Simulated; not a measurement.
**Run report: Ga$_{2}$SbN, geometry relaxation (part 1 of 3)**

System: Ga$_{2}$SbN (Cm, 8 atoms in the cell).
Method: DFT, PBE, plane waves, PAW.

The structure was built on a prototype by a generator; it need not be a known phase. The run did not end well.

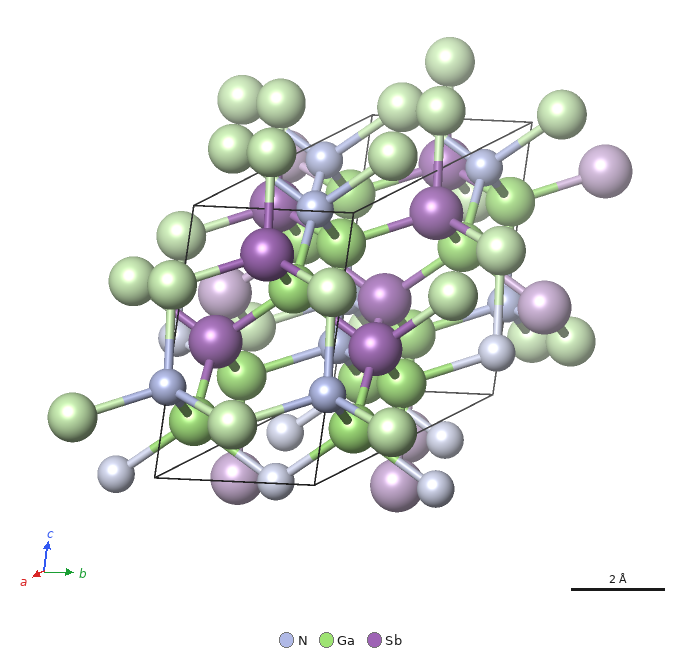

Figure 1. The input geometry (ball-and-stick view of the cell 2 times as large as that of the calculation, set on its symmetry axes, seen slightly off an axis; neighbours outside the cell are drawn fainter). Near neighbours in the crystal (not all of them lie inside the picture): N has 4 Ga at 2.20 Å; Ga has 3 N at 2.20 Å and 1 Sb at 2.20 Å; Ga has 2 N at 2.20 Å and 2 Sb at 2.20 Å; Sb has 4 Ga at 2.20 Å; Ga has 1 N at 2.20 Å and 3 Sb at 2.20 Å.

**Outcome**

| quantity | value |
| --- | --- |
| outcome | stopped at the time limit |
| space group (tolerance 0.01 Å) | Cm (8) |
| final cell | a = 7.706 Å, b = 7.706 Å, c = 7.243 Å, α = 115.41°, β = 115.41°, γ = 23.32° |
| hardware | 4 threads of Intel Xeon @ 2.50GHz (Skylake/Cascade Lake), 32 GiB of memory available, shared host |
| wall time | 5.7 min (CPU time 22 min) |
| peak memory | 0.83 GiB |

**What went wrong**

The run was cut off by its time limit, so the output is incomplete.

**Input file**
```yaml
crystal:
  lattice:
    - [6.652258587, -1.7994359899, 0.0]
    - [6.652258587, 1.7994359899, 0.0]
    - [-2.9204846799, 0.0, 5.5069417842]
  atoms:
    - { symbol: "N", position: [0.0, 0.0, 0.6666666667] }
    - { symbol: "N", position: [0.75, 0.75, 0.0833333333] }
    - { symbol: Ga, position: [0.1875, 0.1875, 0.8541666667] }
    - { symbol: Ga, position: [0.9375, 0.9375, 0.2708333333] }
    - { symbol: Sb, position: [0.5, 0.5, 0.1666666667] }
    - { symbol: Sb, position: [0.25, 0.25, 0.5833333333] }
    - { symbol: Ga, position: [0.6875, 0.6875, 0.3541666667] }
    - { symbol: Ga, position: [0.4375, 0.4375, 0.7708333333] }
kpoints:
  mp_grid: { grid: [6, 6, 4] }
hamiltonian:
  xc: pbe
scf:
  occupations: { method: fermi_dirac, width: 0.02 }
relax:
  f_tol: 0.005
  cell: {}
output:
  write_density: true
  write_potential: true
  elf: true
  volumetric_format: npy
```

Launched with:
```bash
dft run input.yaml --threads 4 --pin off --max-ram 6451MiB --backend cpu --events-out ev --progress --plain --runs-dir out
```

**The program's output**
```
Engine: dft, x86_64-unknown-linux-gnu
Pseudopotentials: kind: paw
Pseudopotential: N, paw, valence charge 5, recommended cutoff 420 eV (normal), N.paw
Pseudopotential: Ga, paw, valence charge 13, recommended cutoff 420 eV (normal), Ga.paw
Pseudopotential: Sb, paw, valence charge 15, recommended cutoff 420 eV (normal), Sb.paw
Functional definition: PBE
  parameter kappa = 0.804
  parameter beta = 0.06672455060314922
  exchange = pbe_x(kappa = kappa, mu = beta*pi^2/3)
  correlation = pbe_c(beta = beta)
Crystal: 8 atoms, lattice volume = 131.840 Å³
Basis set: ecut = 420 eV, 2571 PW (Γ), exchange–correlation on 96×96×90 points (8 copies of the dense FFT grid, shifted against one another)
Bands: 56, of which v1, the nominal top of the filled ones, is band 46 counted from 1 (45 counted from 0)
Symmetry: 2 space group operations
Space group: Cm (ITA 8), of the structure as read, at distance tolerance 5.1e-5 Å
k-points: 47 of 144 (time reversal used)
Non-local potential: N, projectors of the file, l = 0: 2, l = 1: 2, l = 2: 1
Non-local potential: Ga, projectors of the file, l = 0: 2, l = 1: 2, l = 2: 3, l = 3: 1
Non-local potential: Sb, projectors of the file, l = 0: 2, l = 1: 2, l = 2: 2, l = 3: 2
PAW form: soft (Blöchl's): semilocal exchange-correlation on the pseudo side does not see the compensation charge
PAW one-centre angular grid: N, 110 points (default); XC on 64 Gauss nodes
PAW one-centre angular grid: Ga, 590 points (default); XC on 64 Gauss nodes
PAW one-centre angular grid: Sb, 590 points (default); XC on 64 Gauss nodes
Initial density: superposition of atomic densities (neutral atoms: chi_scale 0, normalization atom), corrected by the library's trained network
Initial wavefunctions: pseudopotential atomic-orbital guess
Functional: x = pbe(κ = 0.804, μ = 0.2195149727645171), c = pbe(β = 0.06672455060314922)
SCF iter   1: F=—  HF=-28859.257262 eV  |F-HF|=—  |Δ(HF+E_count)|=         —  Δρ=4.09e-3  dr2=3.97e-2  ethr=1.77e-3  ⟨swp⟩=6.5  Hψ=10095  notcnv=0  defer=6
preconditioner: auto → Resta (q_TF=auto, 2.569 Å⁻¹)  ε∞=3.6  [insulator: Δε(μ)=0.065 eV  Ē_g=19.406 eV  σ=0.020 eV  W_gap=0.67  n_scr=38 (ndim 8)  ℏωp=31.0 eV  f_vac=0.023  D(μ)=0.20/eV (n_scr^D=0)  ε∞_Penn≈3.6]
SCF iter   2: F=—  HF=-28859.249179 eV  |F-HF|=—  |Δ(HF+E_count)|=   8.08e-3  Δρ=2.05e-3  dr2=6.93e-3  ethr=4.32e-5  ⟨swp⟩=3.0  Hψ=5273  notcnv=0  defer=155
preconditioner: auto → Kerker (q_TF=auto, 2.569 Å⁻¹)  [metal: Δε(μ)=0.042 eV  Ē_g=19.394 eV  σ=0.020 eV  W_gap=0.49  n_scr=38 (ndim 8)  ℏωp=31.0 eV  f_vac=0.024  D(μ)=0.29/eV (n_scr^D=0)]
SCF iter   3: F=—  HF=-28859.248398 eV  |F-HF|=—  |Δ(HF+E_count)|=   7.81e-4  Δρ=1.03e-3  dr2=3.17e-3  ethr=7.53e-6  ⟨swp⟩=2.0  Hψ=3252  notcnv=0  defer=155
SCF iter   4: F=—  HF=-28859.247814 eV  |F-HF|=—  |Δ(HF+E_count)|=   5.84e-4  Δρ=2.66e-4  dr2=1.39e-4  ethr=3.44e-6  ⟨swp⟩=2.0  Hψ=3442  notcnv=0  defer=155
SCF iter   5: F=—  HF=-28859.247852 eV  |F-HF|=—  |Δ(HF+E_count)|=   3.78e-5  Δρ=1.59e-4  dr2=4.18e-5  ethr=1.51e-7  ⟨swp⟩=2.3  Hψ=4143  notcnv=0  defer=155
SCF iter   6: F=—  HF=-28859.247845 eV  |F-HF|=—  |Δ(HF+E_count)|=   7.54e-6  Δρ=5.55e-5  dr2=6.19e-6  ethr=4.55e-8  ⟨swp⟩=2.0  Hψ=4157  notcnv=0  defer=155
SCF iter   7: F=—  HF=-28859.247845 eV  |F-HF|=—  |Δ(HF+E_count)|=   9.45e-9  Δρ=2.28e-5  dr2=1.26e-6  ethr=6.73e-9  ⟨swp⟩=2.0  Hψ=4170  notcnv=0  defer=155
SCF iter   8: F=—  HF=-28859.247845 eV  |F-HF|=—  |Δ(HF+E_count)|=   1.70e-7  Δρ=1.14e-5  dr2=3.55e-7  ethr=1.37e-9  ⟨swp⟩=2.0  Hψ=3905  notcnv=0  defer=155
SCF iter   9: F=-28859.247845 eV  HF=-28859.247845 eV  |F-HF|=1.10e-7  |Δ(HF+E_count)|=   4.42e-8  Δρ=6.94e-6  dr2=9.05e-8  ethr=1.09e-10  ⟨swp⟩=9.0  Hψ=18186  notcnv=0
SCF 1 converged in 9 iterations: F = -28859.247845 eV  dr2 = 9.05e-8
  greatest PAW one-centre occupation: 0.997 electrons in one spin orbital (limit 2), on the Sb atom at site 4 (counted from 0), in its partial waves of l = 2
relax step   1: F+E_penalty+E_count = -28859.24784462 eV  Δ(F+E_penalty+E_count) = +0.000e0 eV  max|allowed force component| = 7.848e0 eV/Å  Δτ_max = 0.0000 Å  P = +38.684 GPa  Ω = 131.840 Å³  (9 SCF iters, dr2 threshold 1.00e-7 eV, accepted)
Crystal: 8 atoms, lattice volume = 143.335 Å³
Basis set: ecut = 420 eV, 2801 PW (Γ), exchange–correlation on 96×96×90 points (8 copies of the dense FFT grid, shifted against one another)
Initial density: handed on by an earlier stage of this run
Initial wavefunctions: those handed on with the density
iter 1 solved again at ethr=3.79e-4 eV; its pass at ethr=3.10e-3 eV (dr2=3.49e-1 eV) is discarded
SCF iter   1: F=—  HF=-28865.271848 eV  |F-HF|=—  |Δ(HF+E_count)|=         —  Δρ=2.09e-2  dr2=3.48e-1  ethr=3.79e-4  ⟨swp⟩=2.0  Hψ=14314  notcnv=0
preconditioner: auto → LDOS  [metal: Δε(μ)=0.008 eV  Ē_g=18.916 eV  σ=0.020 eV  W_gap=0.09  n_scr=38 (ndim 8)  ℏωp=29.7 eV  f_vac=0.039  D(μ)=1.87/eV (n_scr^D=6)  β→1.0]
SCF iter   2: F=—  HF=-28865.276098 eV  |F-HF|=—  |Δ(HF+E_count)|=   4.25e-3  Δρ=9.51e-3  dr2=1.90e-1  ethr=3.78e-4  ⟨swp⟩=4.2  Hψ=6024  notcnv=0
SCF iter   3: F=—  HF=-28865.214944 eV  |F-HF|=—  |Δ(HF+E_count)|=   6.12e-2  Δρ=3.10e-3  dr2=2.45e-2  ethr=2.06e-4  ⟨swp⟩=4.0  Hψ=5884  notcnv=0  defer=6
SCF iter   4: F=—  HF=-28865.206374 eV  |F-HF|=—  |Δ(HF+E_count)|=   8.57e-3  Δρ=9.23e-4  dr2=1.92e-3  ethr=2.66e-5  ⟨swp⟩=3.0  Hψ=5734  notcnv=0  defer=54
SCF iter   5: F=—  HF=-28865.206189 eV  |F-HF|=—  |Δ(HF+E_count)|=   1.85e-4  Δρ=4.69e-4  dr2=4.20e-4  ethr=2.09e-6  ⟨swp⟩=2.0  Hψ=5168  notcnv=0  defer=57
SCF iter   6: F=—  HF=-28865.206095 eV  |F-HF|=—  |Δ(HF+E_count)|=   9.36e-5  Δρ=1.45e-4  dr2=4.08e-5  ethr=4.57e-7  ⟨swp⟩=2.5  Hψ=4314  notcnv=0  defer=57
SCF iter   7: F=—  HF=-28865.206092 eV  |F-HF|=—  |Δ(HF+E_count)|=   3.23e-6  Δρ=7.09e-5  dr2=1.15e-5  ethr=4.43e-8  ⟨swp⟩=2.3  Hψ=3529  notcnv=0  defer=57
SCF iter   8: F=—  HF=-28865.206091 eV  |F-HF|=—  |Δ(HF+E_count)|=   1.49e-6  Δρ=2.95e-5  dr2=2.33e-6  ethr=1.25e-8  ⟨swp⟩=2.6  Hψ=3950  notcnv=0  defer=57
SCF iter   9: F=-28865.206090 eV  HF=-28865.206090 eV  |F-HF|=1.66e-7  |Δ(HF+E_count)|=   5.27e-7  Δρ=9.81e-6  dr2=2.35e-7  ethr=8.70e-10  ⟨swp⟩=10.2  Hψ=20479  notcnv=0
SCF 2 converged in 9 iterations: F = -28865.206090 eV  dr2 = 2.35e-7
  Residual-converged pass: ⟨swp⟩=1.0  Hψ=2822  notcnv=0  max |occ|·‖R‖ = 7.1e-9 eV (tolerance 1.0e-8 eV)  dr2=2.35e-7  dr2_onsite=1.24e-8  max |Δocc| = 3.4e-10
  greatest PAW one-centre occupation: 0.996 electrons in one spin orbital (limit 2), on the Sb atom at site 5 (counted from 0), in its partial waves of l = 2
relax step   2: F+E_penalty+E_count = -28865.20609006 eV  Δ(F+E_penalty+E_count) = -5.958e0 eV  max|allowed force component| = 3.432e0 eV/Å  Δτ_max = 0.1949 Å  P = +14.461 GPa  Ω = 143.335 Å³  energy of the carried Pulay correction = -1.361e-2 eV  (9 SCF iters, dr2 threshold 8.00e-7 eV, accepted)
[... from here on the SCF iterations and repeated set-up lines of each step are left out, up to the last step ...]
SCF 3 converged in 8 iterations: F = -28867.220646 eV  dr2 = 1.69e-7
relax step   3: F+E_penalty+E_count = -28867.22064647 eV  Δ(F+E_penalty+E_count) = -2.015e0 eV  max|allowed force component| = 1.192e0 eV/Å  Δτ_max = 0.1804 Å  P = +4.822 GPa  Ω = 149.541 Å³  energy of the carried Pulay correction = -2.051e-2 eV  (8 SCF iters, dr2 threshold 8.00e-7 eV, accepted)
SCF 4 converged in 7 iterations: F = -28867.563860 eV  dr2 = 3.48e-7
relax step   4: F+E_penalty+E_count = -28867.56385999 eV  Δ(F+E_penalty+E_count) = -3.432e-1 eV  max|allowed force component| = 4.427e-1 eV/Å  Δτ_max = 0.1286 Å  P = +1.948 GPa  Ω = 151.788 Å³  energy of the carried Pulay correction = -2.293e-2 eV  (7 SCF iters, dr2 threshold 8.00e-7 eV, accepted)
SCF 5 converged in 6 iterations: F = -28867.587616 eV  dr2 = 6.40e-7
relax step   5: F+E_penalty+E_count = -28867.58761593 eV  Δ(F+E_penalty+E_count) = -2.376e-2 eV  max|allowed force component| = 3.422e-1 eV/Å  Δτ_max = 0.1023 Å  P = -2.252 GPa  Ω = 160.039 Å³  energy of the carried Pulay correction = -3.150e-2 eV  (6 SCF iters, dr2 threshold 8.00e-7 eV, accepted)
SCF 6 converged in 6 iterations: F = -28867.669741 eV  dr2 = 4.55e-7
relax step   6: F+E_penalty+E_count = -28867.66974092 eV  Δ(F+E_penalty+E_count) = -8.212e-2 eV  max|allowed force component| = 1.674e-1 eV/Å  Δτ_max = 0.0886 Å  P = -1.403 GPa  Ω = 157.584 Å³  energy of the carried Pulay correction = -2.900e-2 eV  (6 SCF iters, dr2 threshold 8.00e-7 eV, accepted)
SCF 7 converged in 9 iterations: F = -28867.719440 eV  dr2 = 7.88e-8
relax step   7: F+E_penalty+E_count = -28867.71943980 eV  Δ(F+E_penalty+E_count) = -4.970e-2 eV  max|allowed force component| = 2.140e-1 eV/Å  Δτ_max = 0.0650 Å  P = -0.788 GPa  Ω = 156.074 Å³  energy of the carried Pulay correction = -2.744e-2 eV  (9 SCF iters, dr2 threshold 8.00e-7 eV, accepted)
SCF 8 converged in 8 iterations: F = -28867.743197 eV  dr2 = 2.20e-7
relax step   8: F+E_penalty+E_count = -28867.74319654 eV  Δ(F+E_penalty+E_count) = -2.376e-2 eV  max|allowed force component| = 1.943e-1 eV/Å  Δτ_max = 0.0423 Å  P = +0.185 GPa  Ω = 154.173 Å³  energy of the carried Pulay correction = -2.545e-2 eV  (8 SCF iters, dr2 threshold 8.00e-7 eV, accepted)
SCF 9 converged in 9 iterations: F = -28867.781984 eV  dr2 = 2.76e-7
relax step   9: F+E_penalty+E_count = -28867.78198436 eV  Δ(F+E_penalty+E_count) = -3.879e-2 eV  max|allowed force component| = 3.371e-1 eV/Å  Δτ_max = 0.0793 Å  P = +0.356 GPa  Ω = 153.880 Å³  energy of the carried Pulay correction = -2.515e-2 eV  (9 SCF iters, dr2 threshold 8.00e-7 eV, accepted)
SCF 10 converged in 9 iterations: F = -28867.879253 eV  dr2 = 6.41e-7
relax step  10: F+E_penalty+E_count = -28867.87925302 eV  Δ(F+E_penalty+E_count) = -9.727e-2 eV  max|allowed force component| = 5.353e-1 eV/Å  Δτ_max = 0.1312 Å  P = +1.171 GPa  Ω = 152.673 Å³  energy of the carried Pulay correction = -2.387e-2 eV  (9 SCF iters, dr2 threshold 8.00e-7 eV, accepted)
SCF 11 converged in 9 iterations: F = -28867.976596 eV  dr2 = 4.47e-7
relax step  11: F+E_penalty+E_count = -28867.97659560 eV  Δ(F+E_penalty+E_count) = -9.734e-2 eV  max|allowed force component| = 6.842e-1 eV/Å  Δτ_max = 0.1299 Å  P = +1.507 GPa  Ω = 151.873 Å³  energy of the carried Pulay correction = -2.302e-2 eV  (9 SCF iters, dr2 threshold 8.00e-7 eV, accepted)
SCF 12 converged in 9 iterations: F = -28868.049858 eV  dr2 = 2.03e-7
relax step  12: F+E_penalty+E_count = -28868.04985828 eV  Δ(F+E_penalty+E_count) = -7.326e-2 eV  max|allowed force component| = 2.684e-1 eV/Å  Δτ_max = 0.1573 Å  P = +0.606 GPa  Ω = 154.104 Å³  energy of the carried Pulay correction = -2.538e-2 eV  (9 SCF iters, dr2 threshold 8.00e-7 eV, accepted)
SCF 13 converged in 9 iterations: F = -28868.082011 eV  dr2 = 2.51e-7
relax step  13: F+E_penalty+E_count = -28868.08201108 eV  Δ(F+E_penalty+E_count) = -3.215e-2 eV  max|allowed force component| = 2.318e-1 eV/Å  Δτ_max = 0.0650 Å  P = -0.319 GPa  Ω = 155.700 Å³  energy of the carried Pulay correction = -2.705e-2 eV  (9 SCF iters, dr2 threshold 8.00e-7 eV, accepted)
SCF 14 converged in 7 iterations: F = -28868.082830 eV  dr2 = 4.85e-7
relax step  14: F+E_penalty+E_count = -28868.08282992 eV  Δ(F+E_penalty+E_count) = -8.188e-4 eV  max|allowed force component| = 2.654e-1 eV/Å  Δτ_max = 0.0854 Å  P = -0.235 GPa  Ω = 156.199 Å³  energy of the carried Pulay correction = -2.757e-2 eV  (7 SCF iters, dr2 threshold 8.00e-7 eV, accepted)
SCF 15 converged in 5 iterations: F = -28868.100867 eV  dr2 = 6.85e-7
relax step  15: F+E_penalty+E_count = -28868.10086696 eV  Δ(F+E_penalty+E_count) = -1.804e-2 eV  max|allowed force component| = 4.365e-2 eV/Å  Δτ_max = 0.0518 Å  P = +0.049 GPa  Ω = 155.113 Å³  energy of the carried Pulay correction = -2.644e-2 eV  (5 SCF iters, dr2 threshold 8.00e-7 eV, accepted)
SCF 16 converged in 5 iterations: F = -28868.101695 eV  dr2 = 6.20e-8
relax step  16: F+E_penalty+E_count = -28868.10169495 eV  Δ(F+E_penalty+E_count) = -8.280e-4 eV  max|allowed force component| = 2.874e-2 eV/Å  Δτ_max = 0.0069 Å  P = +0.034 GPa  Ω = 155.055 Å³  energy of the carried Pulay correction = -2.638e-2 eV  (5 SCF iters, dr2 threshold 1.19e-7 eV, accepted)
SCF 17 converged in 7 iterations: F = -28868.102518 eV  dr2 = 1.15e-8
relax step  17: F+E_penalty+E_count = -28868.10251773 eV  Δ(F+E_penalty+E_count) = -8.228e-4 eV  max|allowed force component| = 2.765e-2 eV/Å  Δτ_max = 0.0125 Å  P = +0.025 GPa  Ω = 154.983 Å³  energy of the carried Pulay correction = -2.630e-2 eV  (7 SCF iters, dr2 threshold 5.16e-8 eV, accepted)
SCF 18 converged in 8 iterations: F = -28868.106421 eV  dr2 = 3.41e-8
relax step  18: F+E_penalty+E_count = -28868.10642139 eV  Δ(F+E_penalty+E_count) = -3.904e-3 eV  max|allowed force component| = 8.944e-2 eV/Å  Δτ_max = 0.0369 Å  P = -0.010 GPa  Ω = 154.867 Å³  energy of the carried Pulay correction = -2.618e-2 eV  (8 SCF iters, dr2 threshold 4.78e-8 eV, accepted)
SCF 19 converged in 8 iterations: F = -28868.135997 eV  dr2 = 4.68e-7
relax step  19: F+E_penalty+E_count = -28868.13599737 eV  Δ(F+E_penalty+E_count) = -2.958e-2 eV  max|allowed force component| = 2.174e-1 eV/Å  Δτ_max = 0.1159 Å  P = -0.003 GPa  Ω = 154.139 Å³  energy of the carried Pulay correction = -2.542e-2 eV  (8 SCF iters, dr2 threshold 5.00e-7 eV, accepted)
SCF 20 converged in 8 iterations: F = -28868.005938 eV  dr2 = 5.19e-7
relax step  20: F+E_penalty+E_count = -28868.00593774 eV  Δ(F+E_penalty+E_count) = +1.301e-1 eV  max|allowed force component| = 5.121e-1 eV/Å  Δτ_max = 0.1936 Å  P = -0.065 GPa  Ω = 152.650 Å³  energy of the carried Pulay correction = -2.385e-2 eV  (8 SCF iters, dr2 threshold 8.00e-7 eV, rejected (line search))
SCF 21 converged in 11 iterations: F = -28868.141326 eV  dr2 = 4.03e-11
relax step  21: F+E_penalty+E_count = -28868.14132567 eV  Δ(F+E_penalty+E_count) = -5.328e-3 eV  max|allowed force component| = 3.335e-1 eV/Å  Δτ_max = 0.0501 Å  P = -0.495 GPa  Ω = 154.669 Å³  energy of the carried Pulay correction = -2.598e-2 eV  (11 SCF iters, accepted)
SCF 22 converged in 7 iterations: F = -28868.194069 eV  dr2 = 1.14e-7
relax step  22: F+E_penalty+E_count = -28868.19406910 eV  Δ(F+E_penalty+E_count) = -5.274e-2 eV  max|allowed force component| = 1.884e-1 eV/Å  Δτ_max = 0.0909 Å  P = -0.258 GPa  Ω = 153.822 Å³  energy of the carried Pulay correction = -2.509e-2 eV  (7 SCF iters, dr2 threshold 8.00e-7 eV, accepted)
SCF 23 converged in 8 iterations: F = -28868.229813 eV  dr2 = 1.21e-7
relax step  23: F+E_penalty+E_count = -28868.22981281 eV  Δ(F+E_penalty+E_count) = -3.574e-2 eV  max|allowed force component| = 3.490e-1 eV/Å  Δτ_max = 0.1465 Å  P = +0.292 GPa  Ω = 152.485 Å³  energy of the carried Pulay correction = -2.367e-2 eV  (8 SCF iters, dr2 threshold 8.00e-7 eV, accepted)
SCF 24 converged in 6 iterations: F = -28868.258096 eV  dr2 = 5.84e-7
relax step  24: F+E_penalty+E_count = -28868.25809633 eV  Δ(F+E_penalty+E_count) = -2.828e-2 eV  max|allowed force component| = 1.846e-1 eV/Å  Δτ_max = 0.0572 Å  P = -0.022 GPa  Ω = 153.282 Å³  energy of the carried Pulay correction = -2.452e-2 eV  (6 SCF iters, dr2 threshold 8.00e-7 eV, accepted)
SCF 25 converged in 7 iterations: F = -28868.270589 eV  dr2 = 2.36e-7
relax step  25: F+E_penalty+E_count = -28868.27058945 eV  Δ(F+E_penalty+E_count) = -1.249e-2 eV  max|allowed force component| = 3.325e-1 eV/Å  Δτ_max = 0.1465 Å  P = -0.627 GPa  Ω = 153.650 Å³  energy of the carried Pulay correction = -2.490e-2 eV  (7 SCF iters, dr2 threshold 8.00e-7 eV, accepted)
SCF 26 converged in 7 iterations: F = -28868.268561 eV  dr2 = 3.95e-7
relax step  26: F+E_penalty+E_count = -28868.26856125 eV  Δ(F+E_penalty+E_count) = +2.028e-3 eV  max|allowed force component| = 3.709e-1 eV/Å  Δτ_max = 0.0833 Å  P = +0.482 GPa  Ω = 152.765 Å³  energy of the carried Pulay correction = -2.397e-2 eV  (7 SCF iters, dr2 threshold 8.00e-7 eV, rejected (line search))
SCF 27 converged in 10 iterations: F = -28868.284926 eV  dr2 = 5.98e-11
relax step  27: F+E_penalty+E_count = -28868.28492603 eV  Δ(F+E_penalty+E_count) = -1.434e-2 eV  max|allowed force component| = 6.903e-2 eV/Å  Δτ_max = 0.0354 Å  P = +0.149 GPa  Ω = 152.936 Å³  energy of the carried Pulay correction = -2.415e-2 eV  (10 SCF iters, accepted)
SCF 28 converged in 6 iterations: F = -28868.285303 eV  dr2 = 4.73e-8
relax step  28: F+E_penalty+E_count = -28868.28530287 eV  Δ(F+E_penalty+E_count) = -3.768e-4 eV  max|allowed force component| = 6.001e-2 eV/Å  Δτ_max = 0.0216 Å  P = -0.057 GPa  Ω = 153.212 Å³  energy of the carried Pulay correction = -2.444e-2 eV  (6 SCF iters, dr2 threshold 3.25e-7 eV, accepted)
SCF 29 converged in 6 iterations: F = -28868.286070 eV  dr2 = 5.18e-8
relax step  29: F+E_penalty+E_count = -28868.28606974 eV  Δ(F+E_penalty+E_count) = -7.669e-4 eV  max|allowed force component| = 1.582e-2 eV/Å  Δτ_max = 0.0116 Å  P = +0.025 GPa  Ω = 153.035 Å³  energy of the carried Pulay correction = -2.425e-2 eV  (6 SCF iters, dr2 threshold 2.25e-7 eV, accepted)
SCF 30 converged in 6 iterations: F = -28868.286157 eV  dr2 = 3.30e-9
relax step  30: F+E_penalty+E_count = -28868.28615713 eV  Δ(F+E_penalty+E_count) = -8.739e-5 eV  max|allowed force component| = 1.099e-2 eV/Å  Δτ_max = 0.0040 Å  P = +0.012 GPa  Ω = 153.040 Å³  energy of the carried Pulay correction = -2.426e-2 eV  (6 SCF iters, dr2 threshold 1.56e-8 eV, accepted)
SCF 31 converged in 6 iterations: F = -28868.286175 eV  dr2 = 1.66e-9
relax step  31: F+E_penalty+E_count = -28868.28617456 eV  Δ(F+E_penalty+E_count) = -1.742e-5 eV  max|allowed force component| = 3.515e-3 eV/Å  Δτ_max = 0.0024 Å  P = -0.002 GPa  Ω = 153.049 Å³  energy of the carried Pulay correction = -2.427e-2 eV  (6 SCF iters, dr2 threshold 7.54e-9 eV, accepted)
Basis set: ecut = 420 eV, 2981 PW (Γ), exchange–correlation on 108×108×100 points (8 copies of the dense FFT grid, shifted against one another)
Initial wavefunctions: pseudopotential atomic-orbital guess (no wavefunctions were taken with the density)
iter 1 solved again at ethr=3.34e-6 eV; its pass at ethr=3.10e-3 eV (dr2=3.07e-3 eV) is discarded
```
